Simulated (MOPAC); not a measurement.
# C3H2FN (SMILES N#C/C=C/F): a chain of runs

Aim: a structure relaxation (singlet C3H2FN, PM6), then the harmonic vibrations (singlet C3H2FN, PM6), then the charge distribution (singlet C3H2FN, PM6), then the excited states (singlet C3H2FN, INDO/S(8 orbitals)), then a single-point energy (doublet C3H2FN+, PM6), then a structure relaxation (doublet C3H2FN+, PM6) of C3H2FN. 

Program for the calculation: MOPAC 23.2.5.

8 further runs of the same task are left out: 2 that didn't finish, 6 set aside as unsound or not needed.

## Step 1: Starting point

The species is C3H2FN (7 atoms), meant as a singlet with charge 0. As SMILES, `N#C/C=C/F`. Geometry: relaxed at GFN2-xTB. The run starts from this shape.

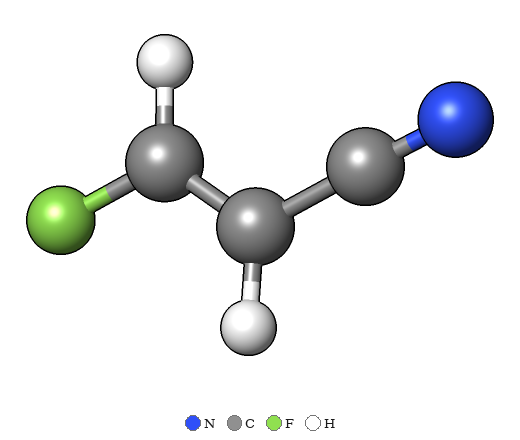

The structure, seen from a chosen angle (nitrogen blue, carbon grey, fluorine green, hydrogen white).

## Step 2: A structure relaxation at PM6 (COSMO acetonitrile) (run 1)

Input file mol.mop:

```
EPS=35.7 CYCLES=300 EF GNORM=0.5 PM6 THREADS=1 AUX(PRECISION=6)
optimise of C3H2FN

N      0.657710 1    -2.072820 1     1.309430 1
C      0.371380 1    -1.041380 1     0.901080 1
C      0.023120 1     0.237070 1     0.426870 1
C     -0.241820 1     0.458450 1    -0.855550 1
F     -0.570030 1     1.669230 1    -1.297890 1
H     -0.017750 1     1.033360 1     1.157570 1
H     -0.222620 1    -0.283910 1    -1.641520 1
```

Started as:

```console
$ mopac mol.mop
```

mol.out:

```text
MOPAC v23.2.5
PM6 CALCULATION RESULTS

 *  PM6        - The PM6 Hamiltonian to be used
 *  EPS=35.7   - USE COSMO IMPLICIT SOLVATION MODEL
 *  EF         - USE EF ROUTINE FOR MINIMUM SEARCH
 *  THREADS=1  - MULTI-THREADING NOT USED
 *  CYCLES=    - DO A MAXIMUM OF 300 STEPS
 *  GNORM      - EXIT WHEN GRADIENT NORM DROPS BELOW 0.500
 *  AUX        - OUTPUT AUXILIARY INFORMATION
EPS=35.7 CYCLES=300 EF GNORM=0.5 PM6 THREADS=1 AUX(PRECISION=6)
 optimise of C3H2FN

   ATOM   CHEMICAL          X               Y               Z
  NUMBER   SYMBOL      (ANGSTROMS)     (ANGSTROMS)     (ANGSTROMS)

     1       N          0.65771000  *  -2.07282000  *   1.30943000  *
     2       C          0.37138000  *  -1.04138000  *   0.90108000  *
     3       C          0.02312000  *   0.23707000  *   0.42687000  *
     4       C         -0.24182000  *   0.45845000  *  -0.85555000  *
     5       F         -0.57003000  *   1.66923000  *  -1.29789000  *
     6       H         -0.01775000  *   1.03336000  *   1.15757000  *
     7       H         -0.22262000  *  -0.28391000  *  -1.64152000  *

          CARTESIAN COORDINATES

    NO.       ATOM           X           Y           Z

     1         N          0.6577     -2.0728      1.3094
     2         C          0.3714     -1.0414      0.9011
     3         C          0.0231      0.2371      0.4269
     4         C         -0.2418      0.4585     -0.8556
     5         F         -0.5700      1.6692     -1.2979
     6         H         -0.0178      1.0334      1.1576
     7         H         -0.2226     -0.2839     -1.6415

           Empirical Formula: C3 H2 N F  =     7 atoms

      MOLECULAR POINT GROUP   :   Cs

      RHF CALCULATION, NO. OF DOUBLY OCCUPIED LEVELS = 13

          Geometry optimization using EF

          DIAGONAL MATRIX USED AS START HESSIAN

 CYCLE:     1 TIME:   0.000 TIME LEFT:  2.00D  GRAD.:    58.270 HEAT: -5.564330
 CYCLE:     2 TIME:   0.008 TIME LEFT:  2.00D  GRAD.:    63.673 HEAT: -5.811724
 CYCLE:     3 TIME:   0.004 TIME LEFT:  2.00D  GRAD.:    18.124 HEAT: -6.391184
 CYCLE:     4 TIME:   0.000 TIME LEFT:  2.00D  GRAD.:    26.054 HEAT: -6.463217
 CYCLE:     5 TIME:   0.004 TIME LEFT:  2.00D  GRAD.:    10.937 HEAT: -6.588468
 CYCLE:     6 TIME:   0.000 TIME LEFT:  2.00D  GRAD.:    18.725 HEAT: -6.592870
 CYCLE:     7 TIME:   0.004 TIME LEFT:  2.00D  GRAD.:     9.417 HEAT: -6.653133
 CYCLE:     8 TIME:   0.004 TIME LEFT:  2.00D  GRAD.:     5.241 HEAT: -6.678256
 CYCLE:     9 TIME:   0.000 TIME LEFT:  2.00D  GRAD.:     1.813 HEAT: -6.690975
 CYCLE:    10 TIME:   0.000 TIME LEFT:  2.00D  GRAD.:     2.399 HEAT: -6.699464
 CYCLE:    11 TIME:   0.004 TIME LEFT:  2.00D  GRAD.:     3.384 HEAT: -6.713917
 CYCLE:    12 TIME:   0.000 TIME LEFT:  2.00D  GRAD.:     2.798 HEAT: -6.713609
 CYCLE:    13 TIME:   0.004 TIME LEFT:  2.00D  GRAD.:     1.700 HEAT: -6.715032
 CYCLE:    14 TIME:   0.000 TIME LEFT:  2.00D  GRAD.:     0.766 HEAT: -6.717191
 CYCLE:    15 TIME:   0.004 TIME LEFT:  2.00D  GRAD.:     0.329 HEAT: -6.717859

     GRADIENT =  0.32897 IS LESS THAN CUTOFF =  0.50000

 -------------------------------------------------------------------------------
 EPS=35.7 CYCLES=300 EF GNORM=0.5 PM6 THREADS=1 AUX(PRECISION=6)
 optimise of C3H2FN

     GEOMETRY OPTIMISED USING EIGENVECTOR FOLLOWING (EF).
     SCF FIELD WAS ACHIEVED

                              PM6 CALCULATION

          FINAL HEAT OF FORMATION =         -6.71786 KCAL/MOL =     -28.10752 KJ/MOL
          VAN DER WAALS AREA      =        105.12 SQUARE ANGSTROMS

          DIELECTRIC ENERGY       =         -0.33912 EV
          COSMO AREA              =        105.12 SQUARE ANGSTROMS
          COSMO VOLUME            =         87.24 CUBIC ANGSTROMS

          GRADIENT NORM           =          0.32897          =       0.12434 PER ATOM
          IONIZATION POTENTIAL    =         11.083158 EV
          HOMO LUMO ENERGIES (EV) =        -11.083 -0.524
          NO. OF FILLED LEVELS    =         13
          MOLECULAR WEIGHT        =         71.0539         POINT GROUP:  Cs

          MOLECULAR DIMENSIONS (Angstroms)

            Atom       Atom       Distance
            F     5    N     1     4.74204
            H     7    H     6     3.11389
            H     6    F     5     0.00673

          SCF CALCULATIONS        =         22

          WALL-CLOCK TIME         =      0.039 SECONDS
          COMPUTATION TIME        =      0.040 SECONDS

   ATOM   CHEMICAL          X               Y               Z
  NUMBER   SYMBOL      (ANGSTROMS)     (ANGSTROMS)     (ANGSTROMS)

     1       N          0.66111092  *  -2.08108347  *   1.33923600  *
     2       C          0.37424584  *  -1.04360188  *   0.90810259  *
     3       C          0.02296571  *   0.23764427  *   0.40842597  *
     4       C         -0.24316793  *   0.44688010  *  -0.88756552  *
     5       F         -0.57182348  *   1.67960811  *  -1.27304764  *
     6       H         -0.01472158  *   1.03833788  *   1.16879241  *
     7       H         -0.23524731  *  -0.25751257  *  -1.72176265  *

                             CARTESIAN COORDINATES

   1    N        0.661110921    -2.081083474     1.339235997
   2    C        0.374245835    -1.043601878     0.908102594
   3    C        0.022965711     0.237644275     0.408425975
   4    C       -0.243167932     0.446880098    -0.887565515
   5    F       -0.571823477     1.679608114    -1.273047643
   6    H       -0.014721577     1.038337885     1.168792411
   7    H       -0.235247315    -0.257512574    -1.721762648

           Empirical Formula: C3 H2 N F  =     7 atoms

      MOLECULAR POINT GROUP   :   Cs

                  EIGENVALUES
 -42.47084 -32.18172 -28.21200 -22.81810 -19.30769 -17.53858 -17.40587 -16.44704
 -14.69688 -14.66606 -13.55524 -13.20103 -11.08316  -0.52406   0.84914   1.50071
   2.16415   3.34557   4.12767   4.63706   5.04087   5.56597

              NET ATOMIC CHARGES AND DIPOLE CONTRIBUTIONS

  ATOM NO.   TYPE          CHARGE      No. of ELECS.   s-Pop       p-Pop
    1          N          -0.344850        5.3448     1.81330     3.53155
    2          C           0.224635        3.7754     1.11086     2.66450
    3          C          -0.333166        4.3332     1.09261     3.24055
    4          C           0.182261        3.8177     1.15379     2.66395
    5          F          -0.153573        7.1536     1.96863     5.18494
    6          H           0.234861        0.7651     0.76514
    7          H           0.189831        0.8102     0.81017
 DIPOLE           X         Y         Z       TOTAL
 POINT-CHG.    -0.750     2.030    -1.981     2.934
 HYBRID        -0.182     0.720    -0.192     0.767
 SUM           -0.932     2.749    -2.174     3.626

          ATOMIC ORBITAL ELECTRON POPULATIONS

     Atom    s        px        py        pz
    1  N   1.81330   1.16378   1.20818   1.15960
    2  C   1.11086   0.87789   0.90676   0.87985
    3  C   1.09261   1.15542   1.02844   1.05670
    4  C   1.15379   0.83571   0.84275   0.98548
    5  F   1.96863   1.91213   1.35336   1.91945
    6  H   0.76514
    7  H   0.81017

 *                    *
 * JOB ENDED NORMALLY *
 *                    *

 TOTAL JOB TIME:             0.04 SECONDS

 == MOPAC DONE ==
```

It took 0.06 s on 1 thread of Intel Xeon 6975P-C (Granite Rapids), shared host.

Step by step:

| step | energy from the first frame kept (eV) | largest force (eV/Å) |
| --- | --- | --- |
| 0 | 0.0000 | 1.8200 |
| 1 | -0.0107 | 2.1625 |
| 2 | -0.0359 | 0.4302 |
| 3 | -0.0390 | 0.7711 |
| 4 | -0.0444 | 0.3616 |
| 5 | -0.0446 | 0.5060 |
| 6 | -0.0472 | 0.2544 |
| 7 | -0.0483 | 0.1490 |
| 8 | -0.0489 | 0.0419 |
| 9 | -0.0492 | 0.0615 |
| 10 | -0.0499 | 0.0930 |
| 11 | -0.0498 | 0.0706 |
| 12 | -0.0499 | 0.0401 |
| 13 | -0.0500 | 0.0156 |
| 14 | -0.0500 | 0.0069 |

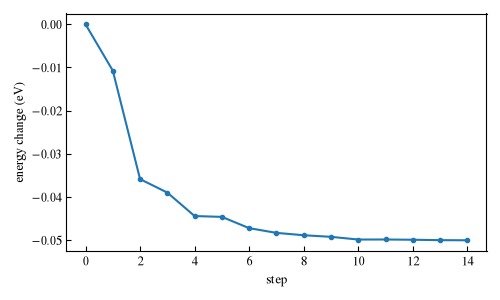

Energy along the run.

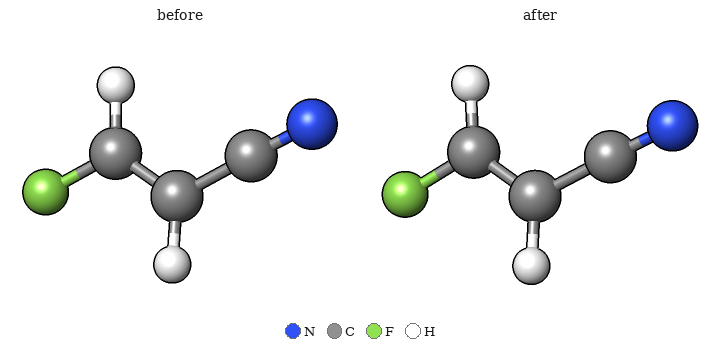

Before and after, at one scale.

After the run. Bond lengths: N1–C2 1.160 Å, C2–C3 1.419 Å, C3–C4 1.339 Å, C4–F5 1.333 Å, C3–H6 1.105 Å, C4–H7 1.092 Å. Angles: N1–C2–C3 178.8°, C2–C3–C4 122.1°, C3–C4–F5 118.3°, C2–C3–H6 114.9°, C4–C3–H6 123.1°, C3–C4–H7 129.6°, F5–C4–H7 112.2°.

## Step 3: The harmonic vibrations at PM6 (COSMO acetonitrile) (run 2)

Input file c3h2fn.mop:

```
THERMO(100,1000,300) FORCE EPS=35.7 ISOTOPE PM6 AUX(PRECISION=6) THREADS=1
job C3H2FN

N      0.661111 +1    -2.081083 +1     1.339236 +1
C      0.374246 +1    -1.043602 +1     0.908103 +1
C      0.022966 +1     0.237644 +1     0.408426 +1
C     -0.243168 +1     0.446880 +1    -0.887566 +1
F     -0.571823 +1     1.679608 +1    -1.273048 +1
H     -0.014722 +1     1.038338 +1     1.168792 +1
H     -0.235247 +1    -0.257513 +1    -1.721763 +1
```

Started as:

```console
$ mopac c3h2fn.mop
```

c3h2fn.out (excerpt; [...] marks lines left out):

```text
MOPAC v23.2.5
PM6 CALCULATION RESULTS
[...]
           Empirical Formula: C3 H2 N F  =     7 atoms
      MOLECULAR POINT GROUP   :   Cs
[...]
 DIPOLE           X         Y         Z       TOTAL
 POINT-CHG.     2.741    -1.051    -0.083     2.937
 HYBRID         0.760     0.098     0.007     0.767
 SUM            3.501    -0.952    -0.075     3.629
          GRADIENT NORM =   0.29469
[...]
          ZERO POINT ENERGY      25.765 KCAL/MOL
[...]
 FREQUENCY           186.04         C 4 -- F 5         +33.7% (164.4%)      0.0%
[...]
           FORCE CONSTANT IN CARTESIAN COORDINATES (Millidynes/A)
    ATOM   CHEMICAL       X               Y               Z
   NUMBER   SYMBOL  FORCE CONSTANT  FORCE CONSTANT  FORCE CONSTANT
      1       N       19.708869        0.372589        0.355737
      2       C       24.989927        1.987170        1.513601
      3       C       11.071525       10.814317        2.013975
      4       C       10.328441       11.432567        1.976772
      5       F        7.421935        0.822945        0.269140
      6       H        1.326155        3.526309        0.340176
      7       H        1.077937        3.681630        0.363095
[...]
 * JOB ENDED NORMALLY *
[...]
```

It took 0.14 s on 1 thread of Intel Xeon 6975P-C (Granite Rapids), shared host.

## Step 4: The charge distribution at PM6 (COSMO acetonitrile) (run 3)

Input file calc.mop:

```
pm6 density bonds bonds eps=35.7 1scf aux(precision=6) t=10m threads=1
properties of C3H2FN

N      0.661111 +1    -2.081083 +1     1.339236 +1
C      0.374246 +1    -1.043602 +1     0.908103 +1
C      0.022966 +1     0.237644 +1     0.408426 +1
C     -0.243168 +1     0.446880 +1    -0.887566 +1
F     -0.571823 +1     1.679608 +1    -1.273048 +1
H     -0.014722 +1     1.038338 +1     1.168792 +1
H     -0.235247 +1    -0.257513 +1    -1.721763 +1
```

Started as:

```console
$ mopac calc.mop
```

calc.out:

```text
MOPAC v23.2.5
PM6 CALCULATION RESULTS

 *  PM6        - The PM6 Hamiltonian to be used
 *  EPS=35.7   - USE COSMO IMPLICIT SOLVATION MODEL
 *  1SCF       - DO 1 SCF AND THEN STOP
 *  THREADS=1  - MULTI-THREADING NOT USED
 *  AUX        - OUTPUT AUXILIARY INFORMATION
 *  DENSITY    - FINAL DENSITY MATRIX TO BE PRINTED
 *  BONDS      - FINAL BOND-ORDER MATRIX TO BE PRINTED
pm6 density bonds bonds eps=35.7 1scf aux(precision=6) t=10m threads=1
 properties of C3H2FN

   ATOM   CHEMICAL          X               Y               Z
  NUMBER   SYMBOL      (ANGSTROMS)     (ANGSTROMS)     (ANGSTROMS)

     1       N          0.66111100  *  -2.08108300  *   1.33923600  *
     2       C          0.37424600  *  -1.04360200  *   0.90810300  *
     3       C          0.02296600  *   0.23764400  *   0.40842600  *
     4       C         -0.24316800  *   0.44688000  *  -0.88756600  *
     5       F         -0.57182300  *   1.67960800  *  -1.27304800  *
     6       H         -0.01472200  *   1.03833800  *   1.16879200  *
     7       H         -0.23524700  *  -0.25751300  *  -1.72176300  *

          CARTESIAN COORDINATES

    NO.       ATOM           X           Y           Z

     1         N          0.6611     -2.0811      1.3392
     2         C          0.3742     -1.0436      0.9081
     3         C          0.0230      0.2376      0.4084
     4         C         -0.2432      0.4469     -0.8876
     5         F         -0.5718      1.6796     -1.2730
     6         H         -0.0147      1.0383      1.1688
     7         H         -0.2352     -0.2575     -1.7218

           Empirical Formula: C3 H2 N F  =     7 atoms

      MOLECULAR POINT GROUP   :   Cs

      RHF CALCULATION, NO. OF DOUBLY OCCUPIED LEVELS = 13

 -------------------------------------------------------------------------------
 pm6 density bonds bonds eps=35.7 1scf aux(precision=6) t=10m threads=1
 properties of C3H2FN

     1SCF WAS SPECIFIED, SO BFGS WAS NOT USED
     SCF FIELD WAS ACHIEVED

                              PM6 CALCULATION

          FINAL HEAT OF FORMATION =         -6.71786 KCAL/MOL =     -28.10754 KJ/MOL
          VAN DER WAALS AREA      =        105.12 SQUARE ANGSTROMS

          DIELECTRIC ENERGY       =         -0.33911 EV
          COSMO AREA              =        105.12 SQUARE ANGSTROMS
          COSMO VOLUME            =         87.24 CUBIC ANGSTROMS

          IONIZATION POTENTIAL    =         11.083153 EV
          HOMO LUMO ENERGIES (EV) =        -11.083 -0.524
          NO. OF FILLED LEVELS    =         13
          MOLECULAR WEIGHT        =         71.0539         POINT GROUP:  Cs

          MOLECULAR DIMENSIONS (Angstroms)

            Atom       Atom       Distance
            F     5    N     1     4.74204
            H     7    H     6     3.11389
            H     6    F     5     0.00673

          SCF CALCULATIONS        =          2

          WALL-CLOCK TIME         =      0.008 SECONDS
          COMPUTATION TIME        =      0.005 SECONDS

   ATOM   CHEMICAL          X               Y               Z
  NUMBER   SYMBOL      (ANGSTROMS)     (ANGSTROMS)     (ANGSTROMS)

     1       N          0.66111100  *  -2.08108300  *   1.33923600  *
     2       C          0.37424600  *  -1.04360200  *   0.90810300  *
     3       C          0.02296600  *   0.23764400  *   0.40842600  *
     4       C         -0.24316800  *   0.44688000  *  -0.88756600  *
     5       F         -0.57182300  *   1.67960800  *  -1.27304800  *
     6       H         -0.01472200  *   1.03833800  *   1.16879200  *
     7       H         -0.23524700  *  -0.25751300  *  -1.72176300  *

                             CARTESIAN COORDINATES

   1    N        0.661111000    -2.081083000     1.339236000
   2    C        0.374246000    -1.043602000     0.908103000
   3    C        0.022966000     0.237644000     0.408426000
   4    C       -0.243168000     0.446880000    -0.887566000
   5    F       -0.571823000     1.679608000    -1.273048000
   6    H       -0.014722000     1.038338000     1.168792000
   7    H       -0.235247000    -0.257513000    -1.721763000

           Empirical Formula: C3 H2 N F  =     7 atoms

      MOLECULAR POINT GROUP   :   Cs

                  EIGENVALUES
 -42.47082 -32.18172 -28.21202 -22.81808 -19.30768 -17.53857 -17.40587 -16.44703
 -14.69686 -14.66607 -13.55524 -13.20104 -11.08315  -0.52406   0.84913   1.50071
   2.16417   3.34559   4.12768   4.63708   5.04088   5.56592

              NET ATOMIC CHARGES AND DIPOLE CONTRIBUTIONS

  ATOM NO.   TYPE          CHARGE      No. of ELECS.   s-Pop       p-Pop
    1          N          -0.344847        5.3448     1.81330     3.53155
    2          C           0.224613        3.7754     1.11087     2.66452
    3          C          -0.333104        4.3331     1.09262     3.24049
    4          C           0.182207        3.8178     1.15379     2.66400
    5          F          -0.153568        7.1536     1.96863     5.18494
    6          H           0.234857        0.7651     0.76514
    7          H           0.189842        0.8102     0.81016
 DIPOLE           X         Y         Z       TOTAL
 POINT-CHG.    -0.750     2.030    -1.981     2.934
 HYBRID        -0.182     0.719    -0.192     0.767
 SUM           -0.932     2.749    -2.174     3.626

                     DENSITY MATRIX IS

               S  N  1   PX  N  1   PY  N  1   PZ  N  1    S  C  2   PX  C  2
 ------------------------------------------------------------------------------
  S  N    1   1.813297
 PX  N    1   0.090189   1.163770
 PY  N    1  -0.326370  -0.014365   1.208182
 PZ  N    1   0.135210   0.005228  -0.025156   1.159598
  S  C    2   0.255037  -0.169209   0.613004  -0.254700   1.110868
 PX  C    2   0.091386   0.865712   0.339371  -0.139456  -0.017641   0.877894
 PY  C    2  -0.330470   0.339289  -0.262350   0.514807   0.060842  -0.009749
 PZ  C    2   0.137543  -0.139890   0.516499   0.762615  -0.030967   0.004692
  S  C    3   0.042592   0.015115  -0.067421   0.007208   0.330960  -0.104074
 PX  C    3   0.011147  -0.065034  -0.041279   0.023642   0.141769   0.192674
 PY  C    3  -0.040095  -0.046188   0.080641  -0.080413  -0.527693   0.184048
 PZ  C    3   0.015573   0.017040  -0.048564  -0.036796   0.184290  -0.075727
  S  C    4   0.003736  -0.001959   0.047859   0.045353  -0.021968   0.003243
 PX  C    4   0.002729  -0.198915  -0.032657   0.044489   0.001873   0.056993
 PY  C    4  -0.005704  -0.044781  -0.008496  -0.007127  -0.012844   0.020476
 PZ  C    4   0.008887   0.032169   0.054197   0.039808  -0.004134  -0.012898
  S  F    5   0.001446   0.000749  -0.002543   0.001504   0.009913  -0.003082
 PX  F    5   0.001536   0.047485   0.000809  -0.010702   0.019293  -0.025288
 PY  F    5  -0.006132   0.005952   0.027864   0.005805  -0.062806   0.012038
 PZ  F    5   0.001334  -0.005514  -0.019837  -0.006179   0.033931  -0.004159
  S  H    6   0.011235  -0.014780  -0.010097  -0.101051  -0.008002   0.003181
  S  H    7   0.000235  -0.001829  -0.001357  -0.012490  -0.007771   0.001889

              PY  C  2   PZ  C  2    S  C  3   PX  C  3   PY  C  3   PZ  C  3
 ------------------------------------------------------------------------------
 PY  C    2   0.906770
 PZ  C    2  -0.018928   0.879855
  S  C    3   0.383233  -0.145408   1.092619
 PX  C    3   0.180211  -0.082066  -0.012042   1.155386
 PY  C    3  -0.443053   0.245205   0.098829   0.044069   1.028413
 PZ  C    3   0.216386   0.062920   0.049187  -0.037450   0.084577   1.056686
  S  C    4  -0.020538  -0.005331   0.345559  -0.105177   0.090992  -0.500847
 PX  C    4   0.012942  -0.021316   0.094686   0.852720   0.173830  -0.262230
 PY  C    4  -0.009760   0.029266  -0.054416   0.174718   0.160019   0.059277
 PZ  C    4  -0.012212  -0.026681   0.483248  -0.263920   0.068653  -0.524818
  S  F    5   0.009104  -0.007168   0.004865   0.000030  -0.010549  -0.013453
 PX  F    5   0.013955  -0.003111  -0.017748  -0.163083  -0.042020   0.039403
 PY  F    5  -0.060526   0.025485   0.026832  -0.042558   0.018314  -0.001844
 PZ  F    5   0.032178  -0.007895  -0.069595   0.039812  -0.003739   0.049260
  S  H    6   0.025668   0.050847   0.559251  -0.028409   0.569054   0.532592
  S  H    7  -0.006291   0.003812  -0.023312   0.011973  -0.000751   0.068623

               S  C  4   PX  C  4   PY  C  4   PZ  C  4    S  F  5   PX  F  5
 ------------------------------------------------------------------------------
  S  C    4   1.153790
 PX  C    4   0.011335   0.835742
 PY  C    4  -0.110557   0.014666   0.842768
 PZ  C    4  -0.069997   0.005476   0.092852   0.985492
  S  F    5   0.061257  -0.045084   0.172646  -0.048973   1.968632
 PX  F    5   0.107381   0.160416   0.243334  -0.078802  -0.037674   1.912131
 PY  F    5  -0.388329   0.236270  -0.713732   0.215059   0.139958   0.164872
 PZ  F    5   0.143239  -0.086104   0.251077   0.032933  -0.045586  -0.051410
  S  H    6   0.017439  -0.008239   0.027909  -0.014446  -0.005500  -0.011532
  S  H    7   0.614236   0.001389  -0.475042  -0.583161   0.008801  -0.011633

              PY  F  5   PZ  F  5    S  H  6    S  H  7
 ------------------------------------------------------
 PY  F    5   1.353357
 PZ  F    5   0.211218   1.919448
  S  H    6   0.044253  -0.011807   0.765143
  S  H    7   0.085761   0.038569   0.078741   0.810158

          ATOMIC ORBITAL ELECTRON POPULATIONS

     Atom    s        px        py        pz
    1  N   1.81330   1.16377   1.20818   1.15960
    2  C   1.11087   0.87789   0.90677   0.87985
    3  C   1.09262   1.15539   1.02841   1.05669
    4  C   1.15379   0.83574   0.84277   0.98549
    5  F   1.96863   1.91213   1.35336   1.91945
    6  H   0.76514
    7  H   0.81016

          BONDING CONTRIBUTION OF EACH M.O.

  0.1951  1.5375  1.8449  1.7348  1.3279  1.6731  0.3194  0.9469  1.5930  1.8830
  1.1423  1.6931  1.7862 -1.9762 -1.9802 -2.0129 -1.9922 -1.9951 -1.9934 -1.8747
 -1.9224 -1.9299

            (VALENCIES)   BOND ORDERS

     1  N     (2.975)     2  C 2.872     4  C 0.055     3  C 0.034     6  H 0.011

     2  C     (3.939)     1  N 2.872     3  C 1.044     5  F 0.012

     3  C     (3.918)     4  C 1.871     2  C 1.044     6  H 0.921     5  F 0.042     1  N 0.034

     4  C     (3.872)     3  C 1.871     5  F 0.995     7  H 0.943     1  N 0.055

     5  F     (1.064)     4  C 0.995     3  C 0.042     2  C 0.012

     6  H     (0.945)     3  C 0.921     1  N 0.011

     7  H     (0.964)     4  C 0.943

 *                    *
 * JOB ENDED NORMALLY *
 *                    *

 TOTAL JOB TIME:             0.01 SECONDS

 == MOPAC DONE ==
```

It took 0.02 s on 1 thread of Intel Xeon 6975P-C (Granite Rapids), shared host.

Atomic charges (e):

| atom | program's own |
| --- | --- |
| N1 | -0.345 |
| C2 | +0.225 |
| C3 | -0.333 |
| C4 | +0.182 |
| F5 | -0.154 |
| H6 | +0.235 |
| H7 | +0.190 |

(Part 1 of 3 ends here.)
